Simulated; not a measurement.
**Molecular dynamics, with input and output: SnH₂Cl₂O (part 1 of 4)**

- system: SnH₂Cl₂O
- method: RKS B3LYP/def2-SVP

It belongs to a series of runs on one base structure; here: dynamics from the last frame of an earlier run. Figures and captions count atoms from 1; the log counts them from 0 in places.

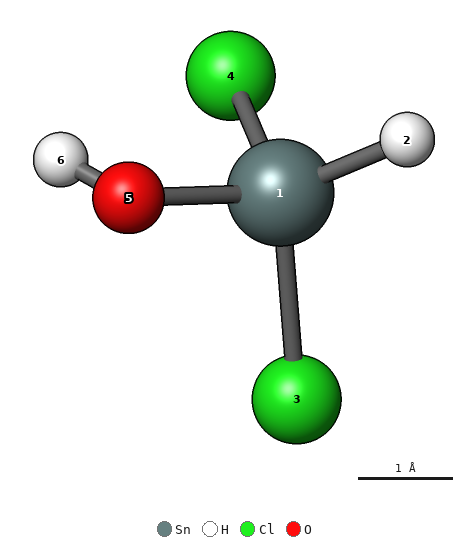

Fig. 1: The input geometry (ball-and-stick view, seen at a tilt; atoms are numbered from 1 in the order of the input). Sticks mark near contacts. Bond lengths as drawn: Cl–Sn 2.38 to 2.40 Å, H–O 0.97 Å, H–Sn 1.70 Å and O–Sn 1.98 Å.

**Input file**
```yaml
crystal:
  periodic: [false, false, false]
  atoms:
    - { symbol: Sn, position_ang: [0.005831, 0.001891, 0.294003] }
    - { symbol: H, position_ang: [0.285443, 0.231333, 1.958054] }
    - { symbol: Cl, position_ang: [1.957645, -0.114297, -1.060844] }
    - { symbol: Cl, position_ang: [-1.245198, 1.759464, -0.746472] }
    - { symbol: O, position_ang: [-0.932533, -1.699452, -0.097259] }
    - { symbol: H, position_ang: [-1.664529, -1.514009, -0.707533] }
basis:
  gaussian: { orbitals: def2-SVP }
hamiltonian:
  xc: b3lyp
md:
  timestep: 0.5
  n_steps: 100
  ensemble: nvt_langevin
  temperature: 700.0
  initial_velocities: maxwell_boltzmann
  seed: 236676
  friction: 0.001
  temperature_schedule:
    - { n_steps: 25, end_temperature: 700.0 }
    - { n_steps: 75, end_temperature: 175.0 }
```

Run on 1 thread of Arm Neoverse V2, 24 GiB of memory available, shared host.

Launch command:
```bash
dft run input.yaml --threads 1 --pin off --max-ram 2048MiB --backend cpu --events-out ev --progress --plain --runs-dir out
```

**Log**
```
Engine: dft, aarch64-unknown-linux-gnu
Functional definition: B3LYP
  parameter a0 = 0.2
  parameter ax = 0.72
  parameter ac = 0.81
  exchange = (1 - a0 - ax)*slater_x + ax*b88_x + a0*exact_x
  correlation = (1 - ac)*vwn_rpa_c + ac*lyp_c
956 factors; integrals over basis functions are off by at most 3.2e-4 eV
mean field evaluation 1: about -32945.9008 eV, gradient 5.6e1 eV
mean field evaluation 2: about -32900.7300 eV, gradient 1.5e2 eV
mean field evaluation 4: about -32951.5735 eV, gradient 1.1e1 eV
mean field evaluation 8: about -32951.8756 eV, gradient 4.8e-1 eV
mean field evaluation 16: about -32951.8762 eV, gradient 5.0e-5 eV
mean field -32951.87617428 eV, -1210.9591138209 hartree, gradient 5.0e-5 eV, S^2 0.000000; 0 other end points of the search recorded, 0 dependent functions left out
the calculation of the forces begins
reference -32951.87641653 eV, -1210.9591227235 hartree; 33, 33 occupied and 53, 53 virtual orbitals, 956 factors
md step     0: t =     0.00 fs  T =   583.3 K (target 700.0 K)  F+E_penalty+E_count = -32951.87617428 eV  E_kin = 0.452410 eV  (25 SCF iters)
these checks for a lower state are left out or cut short: starts, cluster_reference, orbital_swaps, neighbouring_geometries, increment
956 factors; integrals over basis functions are off by at most 3.2e-4 eV
mean field -32951.86052473 eV, -1210.9585387105 hartree, gradient 1.3e-5 eV, S^2 0.000000; 0 other end points of the search recorded, 0 dependent functions left out
the calculation of the forces begins
reference -32951.86076649 eV, -1210.9585475951 hartree; 33, 33 occupied and 53, 53 virtual orbitals, 956 factors
md step     1: t =     0.50 fs  T =   563.7 K (target 700.0 K)  F+E_penalty+E_count = -32951.86052473 eV  E_kin = 0.437153 eV  (28 SCF iters)
[... from here on the SCF iterations and repeated set-up lines of each step are left out, up to the last step ...]
md step     2: t =     1.00 fs  T =   514.1 K (target 700.0 K)  F+E_penalty+E_count = -32951.81514831 eV  E_kin = 0.398681 eV  (28 SCF iters)
md step     3: t =     1.50 fs  T =   444.3 K (target 700.0 K)  F+E_penalty+E_count = -32951.76205698 eV  E_kin = 0.344600 eV  (28 SCF iters)
md step     4: t =     2.00 fs  T =   402.2 K (target 700.0 K)  F+E_penalty+E_count = -32951.72937971 eV  E_kin = 0.311906 eV  (28 SCF iters)
md step     5: t =     2.50 fs  T =   412.8 K (target 700.0 K)  F+E_penalty+E_count = -32951.73385250 eV  E_kin = 0.320175 eV  (28 SCF iters)
md step     6: t =     3.00 fs  T =   446.0 K (target 700.0 K)  F+E_penalty+E_count = -32951.76385707 eV  E_kin = 0.345865 eV  (28 SCF iters)
md step     7: t =     3.50 fs  T =   478.2 K (target 700.0 K)  F+E_penalty+E_count = -32951.79142244 eV  E_kin = 0.370880 eV  (28 SCF iters)
md step     8: t =     4.00 fs  T =   481.9 K (target 700.0 K)  F+E_penalty+E_count = -32951.79486384 eV  E_kin = 0.373770 eV  (28 SCF iters)
md step     9: t =     4.50 fs  T =   474.2 K (target 700.0 K)  F+E_penalty+E_count = -32951.77121539 eV  E_kin = 0.367781 eV  (28 SCF iters)
md step    10: t =     5.00 fs  T =   448.6 K (target 700.0 K)  F+E_penalty+E_count = -32951.73111249 eV  E_kin = 0.347909 eV  (28 SCF iters)
md step    11: t =     5.50 fs  T =   405.8 K (target 700.0 K)  F+E_penalty+E_count = -32951.68997062 eV  E_kin = 0.314688 eV  (28 SCF iters)
md step    12: t =     6.00 fs  T =   370.4 K (target 700.0 K)  F+E_penalty+E_count = -32951.66194347 eV  E_kin = 0.287276 eV  (28 SCF iters)
md step    13: t =     6.50 fs  T =   373.5 K (target 700.0 K)  F+E_penalty+E_count = -32951.65796106 eV  E_kin = 0.289637 eV  (29 SCF iters)
md step    14: t =     7.00 fs  T =   407.1 K (target 700.0 K)  F+E_penalty+E_count = -32951.68378533 eV  E_kin = 0.315704 eV  (29 SCF iters)
md step    15: t =     7.50 fs  T =   459.0 K (target 700.0 K)  F+E_penalty+E_count = -32951.73541808 eV  E_kin = 0.355959 eV  (27 SCF iters)
md step    16: t =     8.00 fs  T =   529.3 K (target 700.0 K)  F+E_penalty+E_count = -32951.79782120 eV  E_kin = 0.410480 eV  (28 SCF iters)
md step    17: t =     8.50 fs  T =   579.2 K (target 700.0 K)  F+E_penalty+E_count = -32951.84990011 eV  E_kin = 0.449225 eV  (27 SCF iters)
md step    18: t =     9.00 fs  T =   604.1 K (target 700.0 K)  F+E_penalty+E_count = -32951.87163844 eV  E_kin = 0.468540 eV  (27 SCF iters)
md step    19: t =     9.50 fs  T =   571.6 K (target 700.0 K)  F+E_penalty+E_count = -32951.85189722 eV  E_kin = 0.443321 eV  (27 SCF iters)
md step    20: t =    10.00 fs  T =   511.1 K (target 700.0 K)  F+E_penalty+E_count = -32951.79913988 eV  E_kin = 0.396391 eV  (27 SCF iters)
md step    21: t =    10.50 fs  T =   440.9 K (target 700.0 K)  F+E_penalty+E_count = -32951.74440372 eV  E_kin = 0.341970 eV  (28 SCF iters)
md step    22: t =    11.00 fs  T =   425.3 K (target 700.0 K)  F+E_penalty+E_count = -32951.72215635 eV  E_kin = 0.329827 eV  (29 SCF iters)
md step    23: t =    11.50 fs  T =   439.0 K (target 700.0 K)  F+E_penalty+E_count = -32951.74026448 eV  E_kin = 0.340509 eV  (28 SCF iters)
md step    24: t =    12.00 fs  T =   479.3 K (target 700.0 K)  F+E_penalty+E_count = -32951.77432315 eV  E_kin = 0.371707 eV  (27 SCF iters)
md step    25: t =    12.50 fs  T =   503.3 K (target 700.0 K)  F+E_penalty+E_count = -32951.79266153 eV  E_kin = 0.390374 eV  (28 SCF iters)
md step    26: t =    13.00 fs  T =   487.3 K (target 696.5 K)  F+E_penalty+E_count = -32951.78032840 eV  E_kin = 0.377915 eV  (27 SCF iters)
md step    27: t =    13.50 fs  T =   440.2 K (target 689.5 K)  F+E_penalty+E_count = -32951.74289240 eV  E_kin = 0.341425 eV  (31 SCF iters)
md step    28: t =    14.00 fs  T =   396.6 K (target 682.5 K)  F+E_penalty+E_count = -32951.69899804 eV  E_kin = 0.307591 eV  (31 SCF iters)
md step    29: t =    14.50 fs  T =   366.1 K (target 675.5 K)  F+E_penalty+E_count = -32951.66765211 eV  E_kin = 0.283897 eV  (32 SCF iters)
md step    30: t =    15.00 fs  T =   355.6 K (target 668.5 K)  F+E_penalty+E_count = -32951.66040358 eV  E_kin = 0.275806 eV  (32 SCF iters)
md step    31: t =    15.50 fs  T =   371.4 K (target 661.5 K)  F+E_penalty+E_count = -32951.68069458 eV  E_kin = 0.288070 eV  (32 SCF iters)
md step    32: t =    16.00 fs  T =   434.5 K (target 654.5 K)  F+E_penalty+E_count = -32951.72440249 eV  E_kin = 0.336971 eV  (32 SCF iters)
md step    33: t =    16.50 fs  T =   510.6 K (target 647.5 K)  F+E_penalty+E_count = -32951.78183461 eV  E_kin = 0.396034 eV  (32 SCF iters)
md step    34: t =    17.00 fs  T =   568.9 K (target 640.5 K)  F+E_penalty+E_count = -32951.83776516 eV  E_kin = 0.441186 eV  (31 SCF iters)
md step    35: t =    17.50 fs  T =   611.7 K (target 633.5 K)  F+E_penalty+E_count = -32951.87317428 eV  E_kin = 0.474392 eV  (31 SCF iters)
md step    36: t =    18.00 fs  T =   600.3 K (target 626.5 K)  F+E_penalty+E_count = -32951.87087509 eV  E_kin = 0.465578 eV  (29 SCF iters)
md step    37: t =    18.50 fs  T =   539.6 K (target 619.5 K)  F+E_penalty+E_count = -32951.82684541 eV  E_kin = 0.418460 eV  (28 SCF iters)
md step    38: t =    19.00 fs  T =   467.3 K (target 612.5 K)  F+E_penalty+E_count = -32951.75934707 eV  E_kin = 0.362393 eV  (28 SCF iters)
md step    39: t =    19.50 fs  T =   401.5 K (target 605.5 K)  F+E_penalty+E_count = -32951.70407093 eV  E_kin = 0.311391 eV  (29 SCF iters)
md step    40: t =    20.00 fs  T =   396.8 K (target 598.5 K)  F+E_penalty+E_count = -32951.69239212 eV  E_kin = 0.307722 eV  (29 SCF iters)
md step    41: t =    20.50 fs  T =   437.9 K (target 591.5 K)  F+E_penalty+E_count = -32951.72245910 eV  E_kin = 0.339649 eV  (28 SCF iters)
md step    42: t =    21.00 fs  T =   482.7 K (target 584.5 K)  F+E_penalty+E_count = -32951.76210181 eV  E_kin = 0.374400 eV  (31 SCF iters)
md step    43: t =    21.50 fs  T =   512.7 K (target 577.5 K)  F+E_penalty+E_count = -32951.77966823 eV  E_kin = 0.397619 eV  (31 SCF iters)
md step    44: t =    22.00 fs  T =   493.1 K (target 570.5 K)  F+E_penalty+E_count = -32951.76480574 eV  E_kin = 0.382428 eV  (31 SCF iters)
md step    45: t =    22.50 fs  T =   443.9 K (target 563.5 K)  F+E_penalty+E_count = -32951.72725032 eV  E_kin = 0.344280 eV  (31 SCF iters)
md step    46: t =    23.00 fs  T =   395.1 K (target 556.5 K)  F+E_penalty+E_count = -32951.68626884 eV  E_kin = 0.306459 eV  (31 SCF iters)
md step    47: t =    23.50 fs  T =   362.7 K (target 549.5 K)  F+E_penalty+E_count = -32951.65805136 eV  E_kin = 0.281263 eV  (32 SCF iters)
md step    48: t =    24.00 fs  T =   361.4 K (target 542.5 K)  F+E_penalty+E_count = -32951.65187010 eV  E_kin = 0.280321 eV  (32 SCF iters)
md step    49: t =    24.50 fs  T =   382.4 K (target 535.5 K)  F+E_penalty+E_count = -32951.67192178 eV  E_kin = 0.296583 eV  (32 SCF iters)
md step    50: t =    25.00 fs  T =   429.4 K (target 528.5 K)  F+E_penalty+E_count = -32951.71417547 eV  E_kin = 0.333051 eV  (32 SCF iters)
md step    51: t =    25.50 fs  T =   506.7 K (target 521.5 K)  F+E_penalty+E_count = -32951.76832029 eV  E_kin = 0.392953 eV  (31 SCF iters)
md step    52: t =    26.00 fs  T =   573.2 K (target 514.5 K)  F+E_penalty+E_count = -32951.81857031 eV  E_kin = 0.444525 eV  (31 SCF iters)
md step    53: t =    26.50 fs  T =   598.2 K (target 507.5 K)  F+E_penalty+E_count = -32951.84461851 eV  E_kin = 0.463909 eV  (31 SCF iters)
md step    54: t =    27.00 fs  T =   576.8 K (target 500.5 K)  F+E_penalty+E_count = -32951.83100314 eV  E_kin = 0.447355 eV  (30 SCF iters)
md step    55: t =    27.50 fs  T =   507.2 K (target 493.5 K)  F+E_penalty+E_count = -32951.77669519 eV  E_kin = 0.393398 eV  (30 SCF iters)
md step    56: t =    28.00 fs  T =   422.4 K (target 486.5 K)  F+E_penalty+E_count = -32951.70456929 eV  E_kin = 0.327606 eV  (29 SCF iters)
md step    57: t =    28.50 fs  T =   355.4 K (target 479.5 K)  F+E_penalty+E_count = -32951.65347085 eV  E_kin = 0.275634 eV  (28 SCF iters)
md step    58: t =    29.00 fs  T =   349.1 K (target 472.5 K)  F+E_penalty+E_count = -32951.64970742 eV  E_kin = 0.270748 eV  (28 SCF iters)
md step    59: t =    29.50 fs  T =   389.5 K (target 465.5 K)  F+E_penalty+E_count = -32951.68554857 eV  E_kin = 0.302089 eV  (31 SCF iters)
md step    60: t =    30.00 fs  T =   442.7 K (target 458.5 K)  F+E_penalty+E_count = -32951.72883696 eV  E_kin = 0.343332 eV  (31 SCF iters)
md step    61: t =    30.50 fs  T =   463.6 K (target 451.5 K)  F+E_penalty+E_count = -32951.75177172 eV  E_kin = 0.359544 eV  (31 SCF iters)
md step    62: t =    31.00 fs  T =   449.8 K (target 444.5 K)  F+E_penalty+E_count = -32951.74754252 eV  E_kin = 0.348827 eV  (31 SCF iters)
md step    63: t =    31.50 fs  T =   416.8 K (target 437.5 K)  F+E_penalty+E_count = -32951.72637608 eV  E_kin = 0.323231 eV  (31 SCF iters)
md step    64: t =    32.00 fs  T =   380.4 K (target 430.5 K)  F+E_penalty+E_count = -32951.70254395 eV  E_kin = 0.294999 eV  (32 SCF iters)
md step    65: t =    32.50 fs  T =   367.6 K (target 423.5 K)  F+E_penalty+E_count = -32951.68819224 eV  E_kin = 0.285061 eV  (32 SCF iters)
md step    66: t =    33.00 fs  T =   378.0 K (target 416.5 K)  F+E_penalty+E_count = -32951.69060511 eV  E_kin = 0.293169 eV  (32 SCF iters)
md step    67: t =    33.50 fs  T =   401.4 K (target 409.5 K)  F+E_penalty+E_count = -32951.71178742 eV  E_kin = 0.311312 eV  (32 SCF iters)
md step    68: t =    34.00 fs  T =   453.0 K (target 402.5 K)  F+E_penalty+E_count = -32951.74927725 eV  E_kin = 0.351326 eV  (31 SCF iters)
md step    69: t =    34.50 fs  T =   503.3 K (target 395.5 K)  F+E_penalty+E_count = -32951.79412204 eV  E_kin = 0.390362 eV  (32 SCF iters)
md step    70: t =    35.00 fs  T =   544.9 K (target 388.5 K)  F+E_penalty+E_count = -32951.83153976 eV  E_kin = 0.422605 eV  (31 SCF iters)
md step    71: t =    35.50 fs  T =   552.5 K (target 381.5 K)  F+E_penalty+E_count = -32951.84481785 eV  E_kin = 0.428490 eV  (31 SCF iters)
md step    72: t =    36.00 fs  T =   518.1 K (target 374.5 K)  F+E_penalty+E_count = -32951.82199361 eV  E_kin = 0.401843 eV  (31 SCF iters)
md step    73: t =    36.50 fs  T =   449.8 K (target 367.5 K)  F+E_penalty+E_count = -32951.76550669 eV  E_kin = 0.348869 eV  (31 SCF iters)
md step    74: t =    37.00 fs  T =   362.0 K (target 360.5 K)  F+E_penalty+E_count = -32951.69936895 eV  E_kin = 0.280773 eV  (31 SCF iters)
md step    75: t =    37.50 fs  T =   314.5 K (target 353.5 K)  F+E_penalty+E_count = -32951.65992793 eV  E_kin = 0.243896 eV  (28 SCF iters)
md step    76: t =    38.00 fs  T =   327.8 K (target 346.5 K)  F+E_penalty+E_count = -32951.66754935 eV  E_kin = 0.254243 eV  (31 SCF iters)
md step    77: t =    38.50 fs  T =   375.7 K (target 339.5 K)  F+E_penalty+E_count = -32951.70903754 eV  E_kin = 0.291377 eV  (31 SCF iters)
md step    78: t =    39.00 fs  T =   422.3 K (target 332.5 K)  F+E_penalty+E_count = -32951.75014666 eV  E_kin = 0.327489 eV  (31 SCF iters)
md step    79: t =    39.50 fs  T =   447.5 K (target 325.5 K)  F+E_penalty+E_count = -32951.76556548 eV  E_kin = 0.347060 eV  (31 SCF iters)
md step    80: t =    40.00 fs  T =   429.5 K (target 318.5 K)  F+E_penalty+E_count = -32951.75124786 eV  E_kin = 0.333131 eV  (31 SCF iters)
md step    81: t =    40.50 fs  T =   376.7 K (target 311.5 K)  F+E_penalty+E_count = -32951.71955220 eV  E_kin = 0.292120 eV  (31 SCF iters)
md step    82: t =    41.00 fs  T =   337.0 K (target 304.5 K)  F+E_penalty+E_count = -32951.68837345 eV  E_kin = 0.261366 eV  (31 SCF iters)
md step    83: t =    41.50 fs  T =   312.8 K (target 297.5 K)  F+E_penalty+E_count = -32951.67153032 eV  E_kin = 0.242568 eV  (32 SCF iters)
md step    84: t =    42.00 fs  T =   314.9 K (target 290.5 K)  F+E_penalty+E_count = -32951.67726477 eV  E_kin = 0.244226 eV  (32 SCF iters)
md step    85: t =    42.50 fs  T =   357.6 K (target 283.5 K)  F+E_penalty+E_count = -32951.70641973 eV  E_kin = 0.277329 eV  (32 SCF iters)
md step    86: t =    43.00 fs  T =   413.5 K (target 276.5 K)  F+E_penalty+E_count = -32951.75220205 eV  E_kin = 0.320707 eV  (32 SCF iters)
md step    87: t =    43.50 fs  T =   481.9 K (target 269.5 K)  F+E_penalty+E_count = -32951.80159827 eV  E_kin = 0.373762 eV  (31 SCF iters)
md step    88: t =    44.00 fs  T =   521.7 K (target 262.5 K)  F+E_penalty+E_count = -32951.83602627 eV  E_kin = 0.404592 eV  (31 SCF iters)
md step    89: t =    44.50 fs  T =   510.7 K (target 255.5 K)  F+E_penalty+E_count = -32951.83690058 eV  E_kin = 0.396107 eV  (31 SCF iters)
md step    90: t =    45.00 fs  T =   459.5 K (target 248.5 K)  F+E_penalty+E_count = -32951.79540229 eV  E_kin = 0.356396 eV  (31 SCF iters)
md step    91: t =    45.50 fs  T =   364.2 K (target 241.5 K)  F+E_penalty+E_count = -32951.72360388 eV  E_kin = 0.282439 eV  (27 SCF iters)
md step    92: t =    46.00 fs  T =   278.3 K (target 234.5 K)  F+E_penalty+E_count = -32951.65626518 eV  E_kin = 0.215821 eV  (29 SCF iters)
md step    93: t =    46.50 fs  T =   241.2 K (target 227.5 K)  F+E_penalty+E_count = -32951.62894166 eV  E_kin = 0.187084 eV  (28 SCF iters)
md step    94: t =    47.00 fs  T =   266.8 K (target 220.5 K)  F+E_penalty+E_count = -32951.64898587 eV  E_kin = 0.206918 eV  (25 SCF iters)
md step    95: t =    47.50 fs  T =   321.2 K (target 213.5 K)  F+E_penalty+E_count = -32951.69221825 eV  E_kin = 0.249072 eV  (28 SCF iters)
md step    96: t =    48.00 fs  T =   360.9 K (target 206.5 K)  F+E_penalty+E_count = -32951.72728247 eV  E_kin = 0.279930 eV  (31 SCF iters)
md step    97: t =    48.50 fs  T =   372.0 K (target 199.5 K)  F+E_penalty+E_count = -32951.73850516 eV  E_kin = 0.288536 eV  (31 SCF iters)
md step    98: t =    49.00 fs  T =   361.4 K (target 192.5 K)  F+E_penalty+E_count = -32951.72798756 eV  E_kin = 0.280290 eV  (31 SCF iters)
md step    99: t =    49.50 fs  T =   340.1 K (target 185.5 K)  F+E_penalty+E_count = -32951.70717163 eV  E_kin = 0.263796 eV  (32 SCF iters)
these checks for a lower state are left out or cut short: starts, cluster_reference, orbital_swaps, neighbouring_geometries, increment
956 factors; integrals over basis functions are off by at most 4.5e-4 eV
mean field evaluation 800: about -32951.6591 eV, gradient 3.7e-3 eV
mean field -32951.68905066 eV, -1210.9522371546 hartree, gradient 1.2e-5 eV, S^2 0.000000; 0 other end points of the search recorded, 0 dependent functions left out
the calculation of the forces begins
reference -32951.68929418 eV, -1210.9522461039 hartree; 33, 33 occupied and 53, 53 virtual orbitals, 956 factors
956 factors; integrals over basis functions are off by at most 4.5e-4 eV
mean field -32951.68905066 eV, -1210.9522371546 hartree, gradient 1.2e-5 eV, S^2 0.000000; 1 other end points of the search recorded, 0 dependent functions left out
the calculation of the forces begins
reference -32951.68929418 eV, -1210.9522461039 hartree; 33, 33 occupied and 53, 53 virtual orbitals, 956 factors
md step   100: t =    50.00 fs  T =   316.9 K (target 178.5 K)  F+E_penalty+E_count = -32951.68905066 eV  E_kin = 0.245812 eV  (28 SCF iters)
```

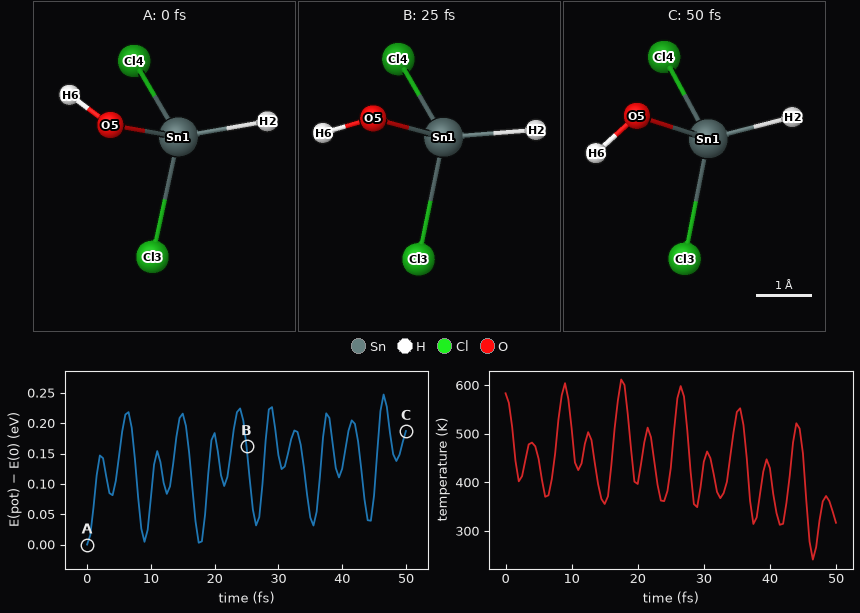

Fig. 2: Frames of the molecular dynamics (ball-and-stick, seen at a tilt) above the curves, on which the letters mark them. The trajectory kept here has 101 frames over 50 fs. The temperature starts at 583 K, ranges from 241 to 612 K and averages 412 K over the second half. The potential energy ends 0.187 eV above its first value. After an unweighted best fit of the last frame on the first, the root-mean-square displacement is 0.40 Å, and H6 has moved furthest (0.71 Å).
